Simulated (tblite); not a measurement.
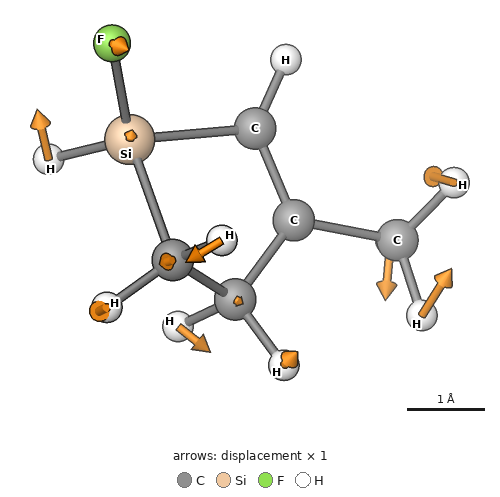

A relaxation of C5H9FSi. The starting structure is drawn; orange arrows show the displacements, at their true length. The two geometries are superimposed by the best rigid fit.

The picture is a ball-and-stick view, seen at a tilt.

Method: GFN2-xTB geometry optimisation, gas phase (tblite). 

> What happened in the run?

The energy falls by 0.613 eV in 128 geometry steps. The atom that moves furthest after the best rigid fit is an H atom (0.96 Å). Largest moves by element: H 0.96 Å, F 0.38 Å, C 0.30 Å, Si 0.17 Å. Among the contacts that change: C–C 1.443 → 1.506 Å, F–Si 1.669 → 1.622 Å, C–C 1.533 → 1.493 Å, C–H 1.126 → 1.094 Å. Bond angles that change, for instance: F–Si–H 116.5° → 103.0°, Si–C–C 94.5° → 105.8°, C–Si–H 110.7° → 119.5°. Among other motions, torsion angles change about C–C by about 50°, C–C by about 25°, C–Si by about 25°.

Time and hardware: the GFN2-xTB geometry optimisation behind this (16 atoms in its input) took 1.3 s of wall time on one thread of Arm Neoverse N1, with a peak memory of 0.18 GiB. The host was shared with other jobs, which can slow a run.
